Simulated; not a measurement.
# λ, α²F and ρ(T) of Ag-Os-Os-Ag stack of (111) layers, part 4 of 4

How good a conductor is Ag-Os-Os-Ag stack of (111) layers when only phonons scatter, and how much computing does the answer need?

DFT PBE, scalar-relativistic, plane waves, PAW; PAW set soft_1.

So far, coupling constant λ: step 7 (electron–phonon run: q 3×3×1, k 9×9×1, scattering 18×18×1) 0.495; step 8 (scattering mesh 24×24×1) 0.470; step 9 (k-mesh 12×12×1) 0.487. Also log mean phonon energy ħω_log (meV): step 7 14.3; step 8 14.2; step 9 14.3.

### Step 10. Cost and result by level

Times are for 4 threads of Arm Neoverse V1, shared host. The runs compared:

| no. | run | sheet resistance 300K (Ω/square, mean in the plane) | coupling constant λ | log mean phonon energy ħω_log (meV) | time | memory (GiB) |
| --- | --- | --- | --- | --- | --- | --- |
| 1 | q 3×3×1, k 9×9×1, scattering 18×18×1 | 117.8 | 0.4954 | 14.26 | 9.5 min | 3.4 |
| 2 | q 3×3×1, k 9×9×1, scattering 24×24×1 | 113.1 | 0.4701 | 14.21 | 10 min | 3.4 |
| 3 | q 3×3×1, k 12×12×1, scattering 18×18×1 | 116.8 | 0.4874 | 14.28 | 15 min | 3.4 |

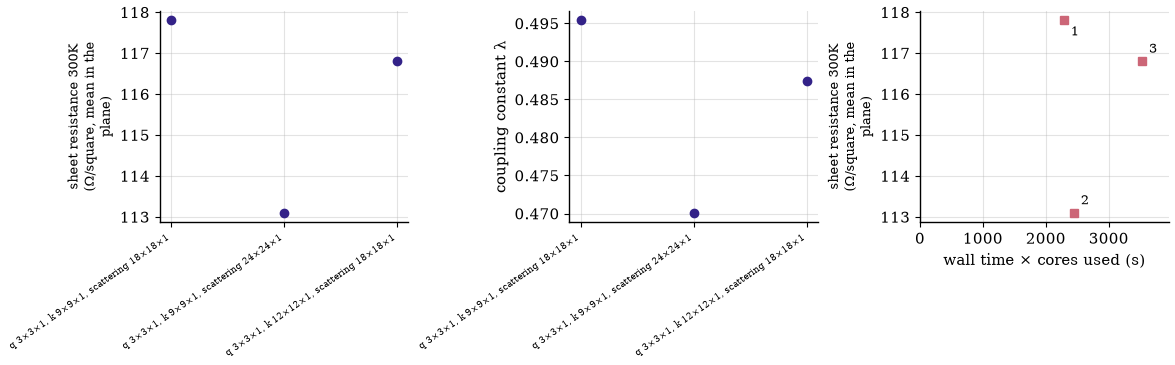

The series as plots; the last panel sets the first result against cost, with the runs numbered as in the table.

The runs together, line α²F. The Eliashberg function α²F, α²F by phonon energy; read off at these points:

```
phonon energy (meV)  q 3×3×1, k 9×9×1, scattering 18×18×1  q 3×3×1, k 9×9×1, scattering 24×24×1  q 3×3×1, k 12×12×1, scattering 18×18×1
                2.0                                7.7e-4                                9.7e-4                                  8.0e-4
                4.0                               0.00442                               0.00426                                 0.00455
                6.0                                0.0123                                0.0131                                  0.0125
                8.0                                0.0356                                0.0300                                  0.0347
               10.0                                 0.300                                 0.355                                   0.289
               12.0                                 0.109                                0.0967                                   0.110
               13.3                                 0.527                                 0.467                                   0.436
               14.0                                 0.247                                 0.203                                   0.239
               14.9                                 0.334                                 0.269                                   0.221
               16.0                                 0.277                                 0.300                                   0.323
               16.9                                 0.640                                 0.529                                   0.571
               17.1                                 0.515                                 0.483                                   0.622
               18.0                                 0.248                                 0.228                                   0.251
               20.0                                0.0445                                0.0376                                  0.0417
               21.5                                 0.697                                 0.602                                   0.523
               21.7                                 0.338                                 0.302                                   0.592
               22.0                                0.0676                                0.0709                                   0.158
               24.0                                 0.111                                 0.115                                   0.140
               26.0                                0.0554                                0.0563                                  0.0627
               28.0                                0.0127                                0.0189                                  0.0766
```

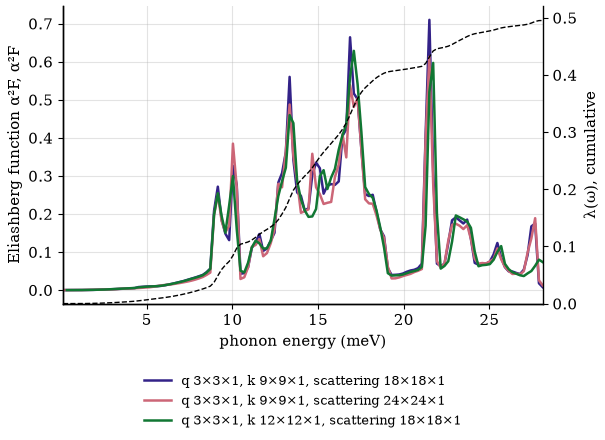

Eliashberg function α²F, α²F, plotted against phonon energy. The dashed line is the running λ.

### Step 11. What came out

- run: PBE, q 3×3×1, k 12×12×1, scattering 18×18×1
- coupling constant λ: 0.487
- log mean phonon energy ħω_log: 14.3 meV
- states at the Fermi level: 1.46 states/eV/spin/cell
- sheet resistance at 300 K: 117 Ω per square
- change between its two finest scattering meshes: λ 6 %, resistivity at 300 K 21 %
- time of that run: 15 min

On the last rung that gave a resistivity at the base settings (q 3×3×1, k 12×12×1, scattering 18×18×1), Ag-Os-Os-Ag stack of (111) layers has λ = 0.49 and a phonon-limited sheet resistance of 117 Ω per square at 300 K. Across the runs of step 10 the sheet resistance 300K runs from 113 Ω/square, mean in the plane (q 3×3×1, k 9×9×1, scattering 24×24×1) to 118 Ω/square, mean in the plane (q 3×3×1, k 9×9×1, scattering 18×18×1), while the wall time spans a factor of 1.5. The coupling is moderate (λ = 0.49), so phonons raise the electrons' mass at the Fermi surface by about 49 %. The coarsest meshes gave an imaginary mode at a wavevector that the finer q mesh does not hold, so the instability is unseen there and not shown to be gone. Values of ρ(T) under 50 K rest on the softest modes, mostly interpolated ones, and are the least sure of the table. The high-temperature form ρ = 2π k_B T λ_tr/(ħ ε₀ ω_p²) gives 50.1 μΩ cm along x at 300 K, against 43.3 from the Boltzmann equation. By their share in the modes' patterns, Os atoms take 69 % of λ. The three lowest branches give 33 % of λ. By the run's own test, which takes the component that moves most, the resistivity at 300 K moves by 21 % between its two finest scattering meshes, so it is not converged. Only scattering by harmonic phonons counts; impurities, grain boundaries and thermal expansion are left out. The resistivity belongs to the whole cell, vacuum included; the sheet resistance is the quantity that does not depend on the vacuum. Spin–orbit coupling, left out here, matters for Os. The c of the given cell is the typed one; the program laid its own vacuum and ran the layer in a cell 37.1 Å high. The structure was built by hand as an ordered model, and its stability against other phases was not tested.

[Logs are printed without paths, hosts, clocks, repeated set-up lines and the standing remarks that a program may print on its own settings, such as how far it seeks lower states.]

[Hosts, paths, dates, database ids (printed as entryN), source tags and the programs' standing remarks are cut or masked in the printed files.]
